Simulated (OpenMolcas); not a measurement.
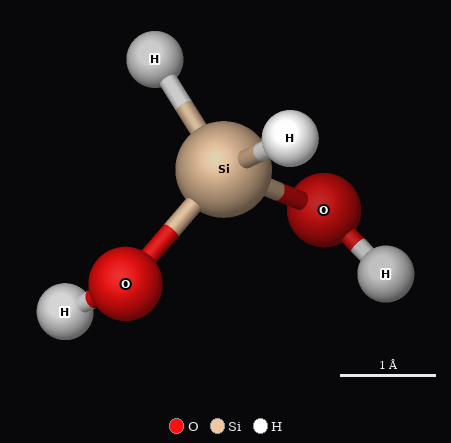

The input geometry (ball-and-stick view, seen at a tilt). Bond lengths as drawn: H–O 0.96 Å, H–Si 1.48 Å and O–Si 1.64 Å.

## Run report: SiH₄O₂, excited-state calculation (part 1 of 2)

System: SiH₄O₂, SMILES O[SiH2]O.
Method: CASSCF/ANO-L-VTZP (OpenMolcas 26.06).

The geometry comes from this level: PBE0-D4/def2-TZVP.

### What the program printed
```
--- Start Module: gateway ---

                                              &GATEWAY

                       available to each process: 1.9 GB of memory, 1 thread

++    Symmetry information:
      ---------------------

                    Character Table for C1

                             E
                    a        1  x, y, xy, Rz, z, xz, Ry, yz, Rx, I
--

++    Basis set information:
      ----------------------

      Basis set label: O.ANO-L...4S3P2D1F.

      Electronic valence basis set:
      ------------------
      Associated Effective Charge   8.000000 au
      Associated Actual Charge      8.000000 au
      Nuclear Model: Point charge

      Shell  nPrim  nBasis  Cartesian Spherical Contaminant
         s      14       4        X
         p       9       3        X
         d       4       2                 X
         f       3       1                 X

      Basis set label: SI.ANO-L...5S4P2D1F.

      Electronic valence basis set:
      ------------------
      Associated Effective Charge  14.000000 au
      Associated Actual Charge     14.000000 au
      Nuclear Model: Point charge

      Shell  nPrim  nBasis  Cartesian Spherical Contaminant
         s      17       5        X
         p      12       4        X
         d       5       2                 X
         f       4       1                 X

      Basis set label: O.ANO-L...4S3P2D1F.

      Electronic valence basis set:
      ------------------
      Associated Effective Charge   8.000000 au
      Associated Actual Charge      8.000000 au
      Nuclear Model: Point charge

      Shell  nPrim  nBasis  Cartesian Spherical Contaminant
         s      14       4        X
         p       9       3        X
         d       4       2                 X
         f       3       1                 X

      Basis set label: H.ANO-L...3S2P1D.

      Electronic valence basis set:
      ------------------
      Associated Effective Charge   1.000000 au
      Associated Actual Charge      1.000000 au
      Nuclear Model: Point charge

      Shell  nPrim  nBasis  Cartesian Spherical Contaminant
         s       8       3        X
         p       4       2        X
         d       3       1                 X
--

++    Molecular structure info:
      -------------------------

                    ************************************************
                    **** Cartesian Coordinates / bohr, angstrom ****
                    ************************************************

     Center  Label                x              y              z                     x              y              z
        1      O1              -2.617554      -0.460829      -0.669681             -1.385150      -0.243860      -0.354380
        2      SI2              0.097151       0.797861       0.149742              0.051410       0.422210       0.079240
        3      O3               2.407568      -1.263414       0.346122              1.274030      -0.668570       0.183160
        4      H4              -2.752688      -1.163278      -2.333415             -1.456660      -0.615580      -1.234790
        5      H5               0.995262       2.632464      -1.763795              0.526670       1.393040      -0.933360
        6      H6              -0.433314       1.982058       2.629705             -0.229300       1.048860       1.391580
        7      H7               2.303595      -2.524844       1.641341              1.219010      -1.336090       0.868560

                    ***************************************
                    *    InterNuclear Distances / bohr    *
                    ***************************************

               1 O1            2 SI2           3 O3            4 H4            5 H5            6 H6
    1 O1       0.000000
    2 SI2      3.102479        0.000000
    3 O3       5.189205        3.102491        0.000000
    4 H4       1.810996        4.258370        5.815341        0.000000
    5 H5       4.880367        2.798927        4.650185        5.364630        0.000000
    6 H6       4.650220        2.798916        4.880415        6.317056        4.665480        0.000000
    7 H7       5.815384        4.258360        1.810968        6.574081        6.317002        5.364672

               7 H7
    7 H7       0.000000

                    *******************************************
                    *    InterNuclear Distances / angstrom    *
                    *******************************************

               1 O1            2 SI2           3 O3            4 H4            5 H5            6 H6
    1 O1       0.000000
    2 SI2      1.641761        0.000000
    3 O3       2.746009        1.641767        0.000000
    4 H4       0.958338        2.253433        3.077346        0.000000
    5 H5       2.582579        1.481129        2.460772        2.838840        0.000000
    6 H6       2.460791        1.481123        2.582604        3.342842        2.468865        0.000000
    7 H7       3.077369        2.253427        0.958323        3.478854        3.342813        2.838862

               7 H7
    7 H7       0.000000

                    **************************************
                    *    Valence Bond Angles / degree    *
                    **************************************
                          Atom centers                 Phi
                      5 H5       2 SI2      6 H6       112.91
--

            Nuclear Potential Energy            120.47395195 au

--- Stop Module: gateway /rc=_RC_ALL_IS_WELL_ ---
--- Module gateway spent 1 second ---

--- Start Module: seward ---

                                              &SEWARD

                       available to each process: 1.9 GB of memory, 1 thread

               SEWARD will generate:
                  Multipole Moment integrals up to order  2
                  Kinetic Energy integrals
                  Nuclear Attraction integrals (point charge)
                  One-Electron Hamiltonian integrals
                  Velocity integrals
                  Orbital angular momentum around ( -0.0082  -0.0676  -0.0127 )
                  Velocity quadrupole around ( -0.0082  -0.0676  -0.0127 )
                  RI decomposed two-electron repulsion integrals stored Cholesky style
                   - acCD auxiliary basis
                   - CD Threshold:   1.00E-04

                   Integrals are discarded if absolute value <: 1.00E-14
                   Integral cutoff threshold is set to       <: 1.00E-16

            Nuclear Potential Energy            120.47395195 au

      Basis set specifications :
      Symmetry species         a
      Basis functions          150

--- Stop Module: seward /rc=_RC_ALL_IS_WELL_ ---
--- Module seward spent 6 seconds ---

--- Start Module: rasscf ---

                                              &RASSCF

                       available to each process: 1.9 GB of memory, 1 thread

      Header of the ONEINT file:
      --------------------------

      OrdInt status: non-squared

      Cartesian coordinates in angstrom:
      -----------------------------------------------------
      No.  Label        X            Y            Z
      -----------------------------------------------------
       1   O1        -1.38515000  -0.24386000  -0.35438000
       2   SI2        0.05141000   0.42221000   0.07924000
       3   O3         1.27403000  -0.66857000   0.18316000
       4   H4        -1.45666000  -0.61558000  -1.23479000
       5   H5         0.52667000   1.39304000  -0.93336000
       6   H6        -0.22930000   1.04886000   1.39158000
       7   H7         1.21901000  -1.33609000   0.86856000
      -----------------------------------------------------
      Nuclear repulsion energy =  120.47395195

++    Wave function specifications:
      -----------------------------

      Number of closed shell electrons          26
      Number of electrons in active shells       8
      Max number of holes in RAS1 space          0
      Max nr of electrons in RAS3 space          0
      Number of inactive orbitals               13
      Number of active orbitals                  8
      Number of secondary orbitals             129
      Spin quantum number                      0.0
      State symmetry                             1
--

++    Orbital specifications:
      -----------------------

      Symmetry species                           1
                                                 a
      Frozen orbitals                            0
      Inactive orbitals                         13
      Active orbitals                            8
      RAS1 orbitals                              0
      RAS2 orbitals                              8
      RAS3 orbitals                              0
      Secondary orbitals                       129
      Deleted orbitals                           0
      Number of basis functions                150
--

++    CI expansion specifications:
      ----------------------------

      Number of CSFs                          1764
      Number of spin combinations             2485
      Number of determinants                  4900
      Number of root(s) required                 2
      Root chosen for geometry opt.              2
      CI roots used                              1     2
      weights                                0.500 0.500
      highest root included in the CI            2
      max. size of the explicit Hamiltonian    200
--

++    Optimization specifications:
      ----------------------------

      RASSCF algorithm: LK RI/DF
      Maximum number of macro iterations       200
      Maximum number of SX iterations          100
      Threshold for RASSCF energy            1.000E-08
      Threshold for max MO rotation          1.000E-01
      Threshold for max BLB element          1.000E-04
      Level shift parameter                  5.000E-01
      Make Quasi-Newton update
--

      The MO-coefficients are taken from the file:
      step1.ScfOrb
      Title: SCF orbitals

      Total molecular charge    0.00

      ************************************************************************************************************************
      *                                            Wave function control section                                             *
      ************************************************************************************************************************

                                         RASSCF iterations: Energy and convergence statistics
                                         ----------------------------------------------------
```

Timing: the OpenMolcas run behind this (7 atoms in its input) needed 1.8 min (wall time) on one thread of AMD EPYC 7R43 (Zen 3). Command: `pymolcas step2.input > step2.log`. The host was shared with other jobs, which can slow a run.
